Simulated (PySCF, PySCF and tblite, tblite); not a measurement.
**isoxazole-5-carboxylic acid (C₄H₃NO₃): a path driven as rotation about a bond, and NMR exchange**

How fast is rotation about a bond in isoxazole-5-carboxylic acid (C₄H₃NO₃) (`O=C(O)c1ccno1`), and when do the exchanging lines merge?

Programs: PySCF 2.14.0 with density-fitted response routines of our own, and tblite 0.8.0. All values are computed, except where a source is named. Atoms count from 0 throughout.

## Step 1: The starting structure

11 atoms, charge 0, multiplicity 1; geometry from: force field or distance geometry start.

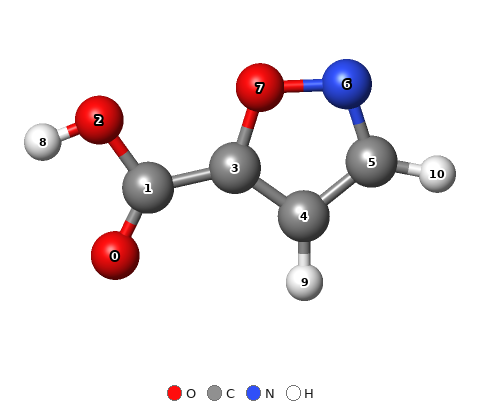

The starting geometry (oxygen red, carbon grey, nitrogen blue, hydrogen white), atoms numbered.

## Step 2: GFN2-xTB relaxation, start minimum

What the job is given:

```
{"job": {"xc": "GFN2-xTB", "basis": "xTB", "kind": "relax"}, "charge": 0, "multiplicity": 1}
O      2.100000    -0.743600    -1.035100
C      1.522100    -0.155500    -0.127600
O      2.256400     0.390700     0.885000
C      0.116300     0.032500     0.043500
C     -0.954400    -0.373800    -0.711400
C     -2.082400     0.107000    -0.029900
N     -1.739100     0.757800     1.085900
O     -0.348000     0.707000     1.143600
H      3.180200     0.193400     0.643900
H     -0.918700    -0.928200    -1.639800
H     -3.127100     0.015500    -0.284000
```

Started as:

```bash
> OMP_NUM_THREADS=1 python ens_run.py task.json out
```

This one command runs the whole study; its stages follow in the order run.

Output:

```text
step      E/eV     max force
  0    -684.68377    2.629
  1    -684.82244    2.186
  2    -684.85271    1.002
  3    -684.86658    0.409
  4    -684.87342    0.330
  5    -684.88357    0.394
  6    -684.88743    0.189
  7    -684.88950    0.104
  8    -684.89034    0.122
  9    -684.89069    0.068
 10    -684.89092    0.063
 11    -684.89109    0.045
 12    -684.89117    0.024
 13    -684.89121    0.015
 14    -684.89123    0.016
 15    -684.89125    0.011
 16    -684.89126    0.006
 17    -684.89126    0.007
 18    -684.89126    0.007
 19    -684.89127    0.005
 20    -684.89127    0.002
```

The energy fell by 0.207 eV, and the atoms moved 0.04 Å (root mean square).

## Step 3: Relaxed scan, rotation

What the job is given:

```
{"job": {"xc": "GFN2-xTB", "basis": "xTB", "coordinate": [["t", [0, 1, 2, 8], 0.5], ["t", [3, 1, 2, 8], 0.5]], "kind": "drive"}, "charge": 0, "multiplicity": 1}
O      2.023246    -0.750396    -1.061240
C      1.547457    -0.163392    -0.124734
O      2.266450     0.377179     0.857235
C      0.100426     0.034827     0.061047
C     -0.954388    -0.373715    -0.720879
C     -2.078061     0.111047    -0.022677
N     -1.710223     0.740939     1.060853
O     -0.374367     0.701611     1.124781
H      3.213745     0.229162     0.707102
H     -0.913404    -0.925435    -1.635235
H     -3.115456     0.020843    -0.272215
```

Output:

```text
point  coordinate     E/eV
  0    104.400     -684.85952
  1    118.900     -684.77122
  2    133.700     -684.64501
  3    148.800     -684.50941
  4    164.200     -684.40052
  5    179.900     -684.35186
  6    195.500     -684.37646
  7    210.800     -684.45478
  8    225.900     -684.55760
  9    240.700     -684.65084
 10    255.300     -684.71567
 11    270.000     -684.73860
```

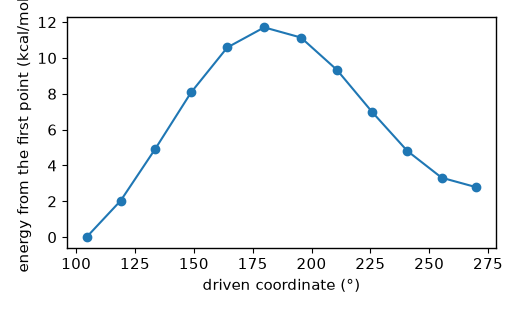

Energy along the scan.

## Step 4: Nudged elastic band, leg 1

The job, as its differences from that of step 3:

```diff
@@ -1,2 +1,2 @@
-{"job": {"xc": "GFN2-xTB", "basis": "xTB", "coordinate": [["t", [0, 1, 2, 8], 0.5], ["t", [3, 1, 2, 8], 0.5]], "kind": "drive"}, "charge": 0, "multiplicity": 1}
+{"job": {"xc": "GFN2-xTB", "basis": "xTB", "kind": "neb"}, "charge": 0, "multiplicity": 1}
 O      2.023246    -0.750396    -1.061240
```

Output:

```text
image   E - E0 / eV
  0       0.0000
  1       0.0706
  2       0.3315
  3       0.5399
  4       0.4303
  5       0.2232
  6       0.1519
```

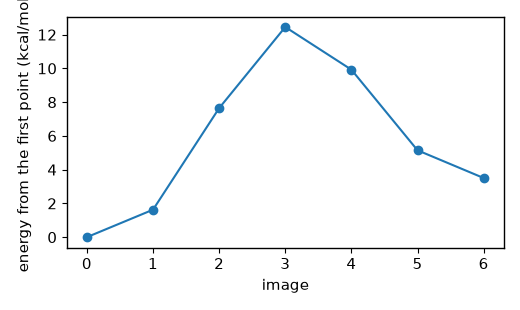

Energy along the band.

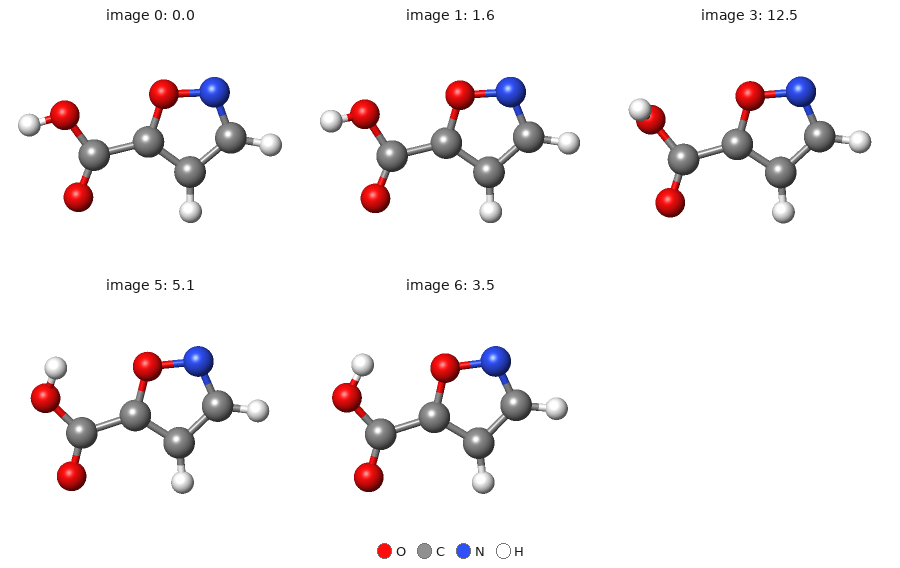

Images along the band, with energies in kcal/mol.

## Step 5: Saddle search, leg 1

What the job is given:

```
{"job": {"xc": "GFN2-xTB", "basis": "xTB", "kind": "saddle"}, "charge": 0, "multiplicity": 1}
O      2.003580    -0.862453    -1.172327
C      1.584471    -0.343527    -0.178631
O      2.366314    -0.033803     0.890759
C      0.153454    -0.052121     0.028041
C     -0.946775    -0.387015    -0.727200
C     -2.018404     0.174162    -0.004831
N     -1.583382     0.783997     1.065294
O     -0.252049     0.652525     1.099613
H      2.722040     0.858687     0.867731
H     -0.963828    -0.942461    -1.639787
H     -3.065421     0.152009    -0.228661
```

Output:

```text
step      E/eV     max force
  0    -684.35132   0.0337
  1    -684.35108   0.0234
  2    -684.35109   0.0014
lowest wavenumbers (cm-1): -627.7 66.6 154.5 169.6 403.8 495.3
```

Point group C1; 1 imaginary mode, 628i cm⁻¹, carried by H8. Steps downhill from it reached both ends.

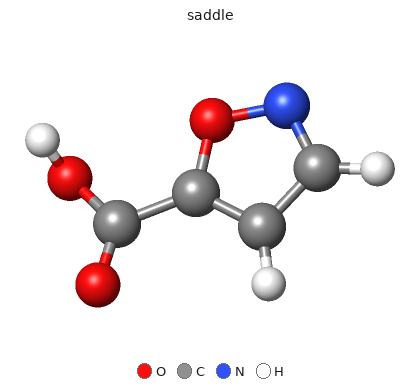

The saddle point.

## Step 6: Shieldings, start: PBE0/pcSseg-1 in benzene

What the job is given:

```
{"job": {"kind": "nmr", "xc": "PBE0", "basis": "pcSseg-1", "solvent": "benzene", "pop": false}, "charge": 0, "multiplicity": 1}
O      2.023246    -0.750396    -1.061240
C      1.547457    -0.163392    -0.124734
O      2.266450     0.377179     0.857235
C      0.100426     0.034827     0.061047
C     -0.954388    -0.373715    -0.720879
C     -2.078061     0.111047    -0.022677
N     -1.710223     0.740939     1.060853
O     -0.374367     0.701611     1.124781
H      3.213745     0.229162     0.707102
H     -0.913404    -0.925435    -1.635235
H     -3.115456     0.020843    -0.272215
```

Output:

```text
coarse grid: 10528 points
cycle   1  E = -433.8587947416  dE =  1.838e+00  |g| = 9.538e-01  |ddm| = 3.335e+00
cycle   2  E = -433.5197916302  dE =  3.390e-01  |g| = 1.656e+00  |ddm| = 2.084e+00
cycle   3  E = -434.0111769801  dE = -4.914e-01  |g| = 2.680e-01  |ddm| = 1.522e+00
cycle   4  E = -434.0226893077  dE = -1.151e-02  |g| = 1.012e-01  |ddm| = 2.332e-01
cycle   5  E = -434.0243781121  dE = -1.689e-03  |g| = 1.784e-02  |ddm| = 6.446e-02
cycle   6  E = -434.0244206680  dE = -4.256e-05  |g| = 1.077e-02  |ddm| = 1.770e-02
cycle   7  E = -434.0244412364  dE = -2.057e-05  |g| = 2.214e-03  |ddm| = 7.380e-03
cycle   8  E = -434.0244421260  dE = -8.897e-07  |g| = 7.011e-04  |ddm| = 2.005e-03
final grid: 105568 points
cycle   9  E = -434.1003932941  dE = -1.146e-05  |g| = 1.386e-02  |ddm| = 2.770e-02
cycle  10  E = -434.1003266418  dE =  6.665e-05  |g| = 2.388e-02  |ddm| = 2.295e-02
cycle  11  E = -434.1004262408  dE = -9.960e-05  |g| = 1.976e-03  |ddm| = 1.513e-02
cycle  12  E = -434.1004269708  dE = -7.300e-07  |g| = 3.014e-04  |ddm| = 1.357e-03
cycle  13  E = -434.1004269848  dE = -1.399e-08  |g| = 1.249e-04  |ddm| = 2.606e-04
cycle  14  E = -434.1004269878  dE = -2.972e-09  |g| = 4.593e-05  |ddm| = 1.139e-04
cycle  15  E = -434.1004269881  dE = -3.225e-10  |g| = 1.687e-05  |ddm| = 4.218e-05
converged SCF energy = -434.1004269881

GIAO shielding tensors (ppm)
atom      isotropic    diamagn.    paramagn.     s11        s22        s33       span
  0 O      -74.903     402.730    -477.633   -272.818   -221.020    269.130    541.948
  1 C       24.398     244.128    -219.730    -74.262     70.608     76.848    151.110
  2 O      130.125     390.707    -260.582    -20.181    171.619    238.937    259.118
  3 C       18.032     255.621    -237.588    -59.550     16.955     96.692    156.242
  4 C       64.813     253.387    -188.574    -20.650     56.080    159.010    179.660
  5 C       31.128     251.659    -220.531    -74.600     36.147    131.839    206.439
  6 N     -161.545     317.617    -479.162   -435.050   -120.426     70.842    505.892
  7 O      -72.555     397.484    -470.040   -210.845   -167.779    160.958    371.804
  8 H       24.498      28.131      -3.633     19.908     20.862     32.724     12.816
  9 H       24.102      31.586      -7.484     21.806     23.719     26.782      4.976
 10 H       23.020      28.741      -5.721     21.626     22.208     25.227      3.601
```

It took 13 s on 1 thread of Arm Neoverse V2, shared host; peak memory 0.82 GiB.

Key values: HOMO -8.28 eV, LUMO -1.98 eV; dipole 1.36 D.

## Step 7: Shieldings, saddle of leg 1: PBE0/pcSseg-1 in benzene

What the job is given:

```
{"job": {"kind": "nmr", "xc": "PBE0", "basis": "pcSseg-1", "solvent": "benzene", "pop": false}, "charge": 0, "multiplicity": 1}
O      2.009835    -0.847296    -1.183256
C      1.587417    -0.340912    -0.184762
O      2.368373    -0.045447     0.889287
C      0.155313    -0.052099     0.022123
C     -0.948304    -0.393131    -0.725653
C     -2.016615     0.174585    -0.003088
N     -1.577301     0.792688     1.060296
O     -0.245945     0.660502     1.090300
H      2.704119     0.855105     0.890417
H     -0.972444    -0.957661    -1.632726
H     -3.064447     0.153666    -0.222938
```

Output:

```text
coarse grid: 10528 points
cycle   1  E = -433.8281041212  dE =  1.827e+00  |g| = 9.820e-01  |ddm| = 3.311e+00
cycle   2  E = -433.4374082825  dE =  3.907e-01  |g| = 1.752e+00  |ddm| = 2.131e+00
cycle   3  E = -433.9936972480  dE = -5.563e-01  |g| = 2.501e-01  |ddm| = 1.544e+00
cycle   4  E = -434.0035222689  dE = -9.825e-03  |g| = 1.032e-01  |ddm| = 2.433e-01
cycle   5  E = -434.0052665028  dE = -1.744e-03  |g| = 1.867e-02  |ddm| = 7.400e-02
cycle   6  E = -434.0053126833  dE = -4.618e-05  |g| = 1.119e-02  |ddm| = 1.739e-02
cycle   7  E = -434.0053344719  dE = -2.179e-05  |g| = 2.250e-03  |ddm| = 7.530e-03
cycle   8  E = -434.0053353583  dE = -8.864e-07  |g| = 7.935e-04  |ddm| = 2.078e-03
final grid: 105568 points
cycle   9  E = -434.0820108559  dE = -8.905e-06  |g| = 1.447e-02  |ddm| = 2.574e-02
cycle  10  E = -434.0819314250  dE =  7.943e-05  |g| = 2.564e-02  |ddm| = 2.519e-02
cycle  11  E = -434.0820470216  dE = -1.156e-04  |g| = 2.077e-03  |ddm| = 1.652e-02
cycle  12  E = -434.0820478033  dE = -7.817e-07  |g| = 2.773e-04  |ddm| = 1.623e-03
cycle  13  E = -434.0820478141  dE = -1.080e-08  |g| = 1.394e-04  |ddm| = 2.731e-04
cycle  14  E = -434.0820478175  dE = -3.384e-09  |g| = 5.435e-05  |ddm| = 1.254e-04
cycle  15  E = -434.0820478180  dE = -4.959e-10  |g| = 1.497e-05  |ddm| = 4.391e-05
converged SCF energy = -434.0820478180

GIAO shielding tensors (ppm)
atom      isotropic    diamagn.    paramagn.     s11        s22        s33       span
  0 O     -171.747     402.160    -573.907   -466.295   -323.932    274.985    741.280
  1 C       21.189     243.632    -222.443    -81.072     69.433     75.207    156.279
  2 O      185.310     392.367    -207.057     88.346    212.347    255.236    166.890
  3 C       15.782     257.131    -241.349    -59.180     11.613     94.913    154.094
  4 C       64.794     253.899    -189.105    -19.915     54.455    159.842    179.757
  5 C       30.590     251.938    -221.348    -74.651     35.572    130.848    205.499
  6 N     -162.045     317.956    -480.001   -438.928   -119.998     72.789    511.717
  7 O      -75.124     398.306    -473.430   -212.618   -168.808    156.055    368.673
  8 H       27.120      30.201      -3.082     21.097     22.557     37.704     16.607
  9 H       24.098      31.736      -7.638     21.849     23.797     26.647      4.798
 10 H       23.009      28.913      -5.905     21.591     22.184     25.251      3.660
```

It took 17 s on 1 thread of Arm Neoverse V2, shared host; peak memory 0.83 GiB.

Key values: HOMO -8.33 eV, LUMO -2.26 eV; dipole 2.12 D.

Orbitals, density, ELF and potential are computed afterwards from the orbital file.

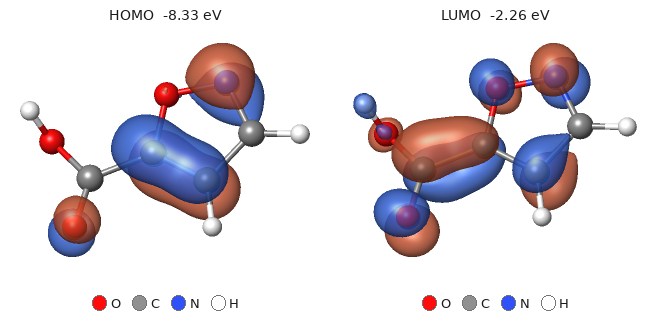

Frontier orbitals at PBE0/pcSseg-1; each surface holds 70 % of the orbital's density, blue and red mark the sign.

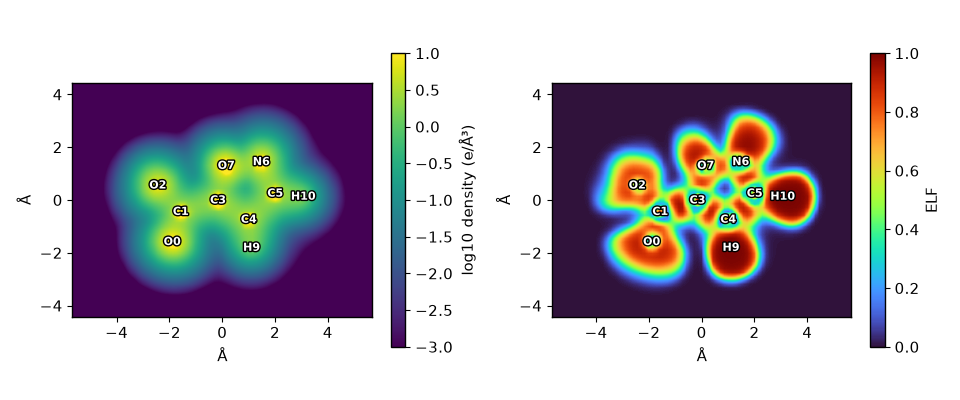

Density (left) and ELF (right) in a plane through or near 10 of the atoms.

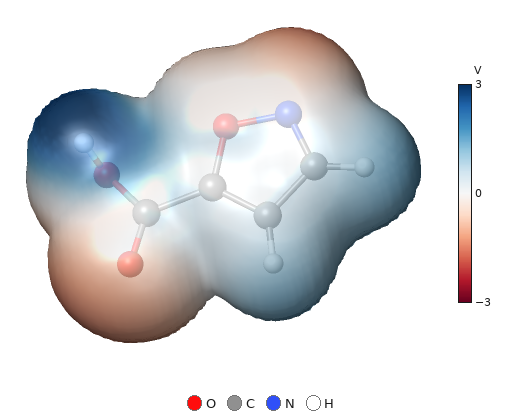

Electrostatic potential on the surface of density 0.002 e/bohr³; red is low, blue high. It runs from -1.51 V near N6 to 3.00 V near H8.

## Step 8: Shieldings, end: PBE0/pcSseg-1 in benzene

What the job is given:

```
{"job": {"kind": "nmr", "xc": "PBE0", "basis": "pcSseg-1", "solvent": "benzene", "pop": false}, "charge": 0, "multiplicity": 1}
O      2.017774    -1.033557    -1.208715
C      1.654175    -0.362101    -0.286410
O      2.500818     0.161747     0.604902
C      0.224657    -0.047281    -0.044715
C     -0.913176    -0.397045    -0.725581
C     -1.941885     0.221034     0.019073
N     -1.453234     0.870394     1.038199
O     -0.117345     0.716357     1.015427
H      2.050979     0.679549     1.289433
H     -0.987596    -0.994854    -1.607907
H     -2.998036     0.210031    -0.157011
```

Output:

```text
coarse grid: 10528 points
cycle   1  E = -433.8479729435  dE =  1.831e+00  |g| = 9.705e-01  |ddm| = 3.301e+00
cycle   2  E = -433.4453974254  dE =  4.026e-01  |g| = 1.758e+00  |ddm| = 2.227e+00
cycle   3  E = -434.0085740900  dE = -5.632e-01  |g| = 2.615e-01  |ddm| = 1.659e+00
cycle   4  E = -434.0192199979  dE = -1.065e-02  |g| = 1.081e-01  |ddm| = 2.519e-01
cycle   5  E = -434.0211712458  dE = -1.951e-03  |g| = 1.681e-02  |ddm| = 7.611e-02
cycle   6  E = -434.0212139452  dE = -4.270e-05  |g| = 9.749e-03  |ddm| = 1.752e-02
cycle   7  E = -434.0212311036  dE = -1.716e-05  |g| = 2.396e-03  |ddm| = 7.062e-03
cycle   8  E = -434.0212321146  dE = -1.011e-06  |g| = 7.764e-04  |ddm| = 2.072e-03
final grid: 105568 points
cycle   9  E = -434.0972082743  dE = -1.282e-05  |g| = 1.372e-02  |ddm| = 2.586e-02
cycle  10  E = -434.0971441033  dE =  6.417e-05  |g| = 2.351e-02  |ddm| = 2.339e-02
cycle  11  E = -434.0972406309  dE = -9.653e-05  |g| = 1.905e-03  |ddm| = 1.510e-02
cycle  12  E = -434.0972412987  dE = -6.678e-07  |g| = 2.969e-04  |ddm| = 1.494e-03
cycle  13  E = -434.0972413121  dE = -1.340e-08  |g| = 1.208e-04  |ddm| = 2.663e-04
cycle  14  E = -434.0972413149  dE = -2.841e-09  |g| = 4.306e-05  |ddm| = 1.133e-04
cycle  15  E = -434.0972413152  dE = -2.932e-10  |g| = 1.491e-05  |ddm| = 3.846e-05
converged SCF energy = -434.0972413152

GIAO shielding tensors (ppm)
atom      isotropic    diamagn.    paramagn.     s11        s22        s33       span
  0 O      -81.139     401.651    -482.789   -336.911   -203.574    297.068    633.978
  1 C       27.696     244.716    -217.020    -68.569     74.341     77.315    145.885
  2 O      134.905     390.750    -255.844    -35.914    214.460    226.171    262.085
  3 C       17.129     260.435    -243.306    -58.870     14.758     95.499    154.368
  4 C       67.017     253.867    -186.851    -15.762     56.587    160.225    175.987
  5 C       29.814     252.102    -222.288    -75.578     35.245    129.774    205.353
  6 N     -158.781     317.611    -476.393   -424.668   -115.238     63.562    488.231
  7 O      -59.764     401.832    -461.596   -169.687   -158.023    148.417    318.104
  8 H       23.234      32.592      -9.358     16.276     24.170     29.256     12.980
  9 H       24.213      31.882      -7.669     21.756     24.098     26.786      5.030
 10 H       22.996      29.028      -6.032     21.541     22.257     25.192      3.651
```

It took 13 s on 1 thread of Arm Neoverse V2, shared host; peak memory 0.78 GiB.

In short: HOMO -8.44 eV, LUMO -2.09 eV; dipole 3.04 D.

## Step 9: Kinetics and line shapes

What the job is given:

```
{"job": {"smiles": "O=C(O)c1ccno1", "charge": 0, "mult": 1, "motion": "rotation", "what": "ester", "atoms": [1, 2], "drives": [{"terms": [["t", [0, 1, 2, 8], 0.5], ["t", [3, 1, 2, 8], 0.5]], "by": 180, "n": 12}], "study": "path", "level": {"kind": "nmr", "xc": "PBE0", "basis": "pcSseg-1", "solvent": "benzene"}, "fields": [100, 360, 500], "first": 4, "seed": 474, "kind": "path"}, "charge": 0, "multiplicity": 1}
O      2.023246    -0.750396    -1.061240
C      1.547457    -0.163392    -0.124734
O      2.266450     0.377179     0.857235
C      0.100426     0.034827     0.061047
C     -0.954388    -0.373715    -0.720879
C     -2.078061     0.111047    -0.022677
N     -1.710223     0.740939     1.060853
O     -0.374367     0.701611     1.124781
H      3.213745     0.229162     0.707102
H     -0.913404    -0.925435    -1.635235
H     -3.115456     0.020843    -0.272215
```

Output:

```text
stationary points (kcal/mol above the start)
  n  kind          group   xTB      DFT    lowest mode
  0  minimum      Cs       0.00     0.00      59.4
  1  saddle       C1      12.46    11.49    -627.7
  2  minimum      Cs       3.50     1.89      76.1

GFN2-xTB energies: T/K, barrier G, reaction G (kcal/mol), k forward, k back (1/s)
 150.00    11.35     3.39   0.000182       15.6
 200.00    11.35     3.39       3.27   1.67e+04
 250.00    11.36     3.39   1.22e+03   1.13e+06
 298.15    11.37     3.39   5.73e+04   1.76e+07
 350.00    11.39     3.39   1.12e+06   1.47e+08
 400.00    11.42     3.38   9.63e+06   6.79e+08
 500.00    11.49     3.36   1.99e+08   5.86e+09

PBE0/pcSseg-1 + D3(BJ), IEF-PCM benzene energies: T/K, barrier G, reaction G (kcal/mol), k forward, k back (1/s)
 150.00    10.39     1.77    0.00463       1.75
 200.00    10.39     1.78       37.1   3.23e+03
 250.00    10.40     1.78   8.52e+03   3.05e+05
 298.15    10.41     1.78   2.92e+05   5.86e+06
 350.00    10.43     1.77    4.5e+06   5.75e+07
 400.00    10.45     1.77   3.24e+07   2.99e+08
 500.00    10.52     1.75   5.25e+08   3.04e+09
```

Barriers by level (kcal/mol; entropies in cal/(mol K)). Zero-point and thermal terms come from xTB in every row. ΔG‡ leaves symmetry out; the rate counts equivalent paths (a factor of 2); effective ΔG‡, where given, is the barrier that would give that rate by Eyring's equation alone:

| level | ΔE‡ | with zero-point | ΔH‡ | ΔS‡ | ΔG‡ (298 K) | ΔE of reaction | k at 298 K (1/s) | effective ΔG‡ |
| --- | --- | --- | --- | --- | --- | --- | --- | --- |
| GFN2-xTB | 12.46 | 11.35 | 11.27 | -0.4 | 11.37 | 3.50 | 5.7e+04 | 10.96 |
| PBE0/pcSseg-1 + D3(BJ), IEF-PCM benzene | 11.49 | 10.38 | 10.30 | -0.4 | 10.41 | 1.89 | 2.9e+05 | 10.00 |

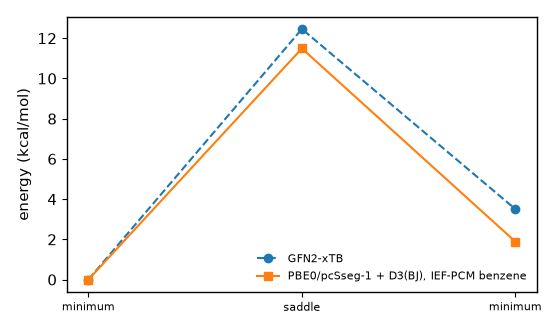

The xTB stationary points, at both levels.

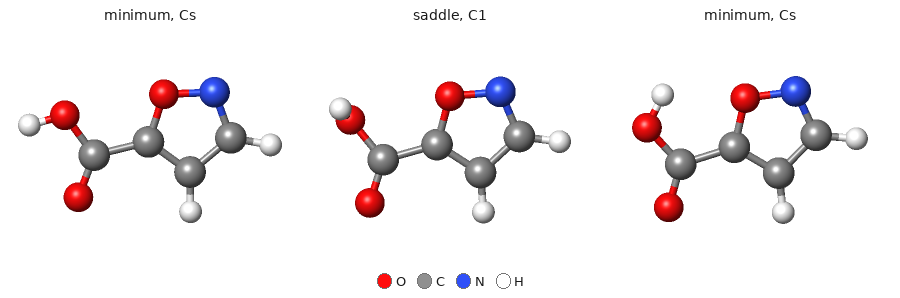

The stationary points in order.

Sites that the driver pairs across this motion, and where their lines would merge (no couplings; faster rotations or exchange between molecules can average them sooner):

| nucleus | sites: shielding (ppm) | proton frequency (MHz) | spread (Hz) | coalescence (K) | lines at 298 K |
| --- | --- | --- | --- | --- | --- |
| ¹⁷O | O7: -72.6; O7 (end): -59.8 | 500 | 867 | not given | – |
| ¹H | H8: 24.50; H8 (end): 23.23 | 500 | 632 | not given | – |
| ¹⁷O | O0: -74.9; O0 (end): -81.1 | 500 | 423 | not given | – |
| ¹³C | C1: 24.4; C1 (end): 27.7 | 500 | 415 | not given | – |
| ¹⁷O | O2: 130.1; O2 (end): 134.9 | 500 | 324 | not given | – |
| ¹³C | C4: 64.8; C4 (end): 67.0 | 500 | 277 | not given | – |
| ¹³C | C5: 31.1; C5 (end): 29.8 | 500 | 165 | not given | – |
| ¹⁵N | N6: -161.5; N6 (end): -158.8 | 500 | 140 | not given | – |

A dash: the driver gave no coalescence for this row (it judged the minor form too scarce).

Rows that set an atom against itself at the end compare its shielding in the two forms.

Lines of quadrupolar nuclei are broad, so their coalescence could hardly be seen.

(Part 1 of 2 ends here.)
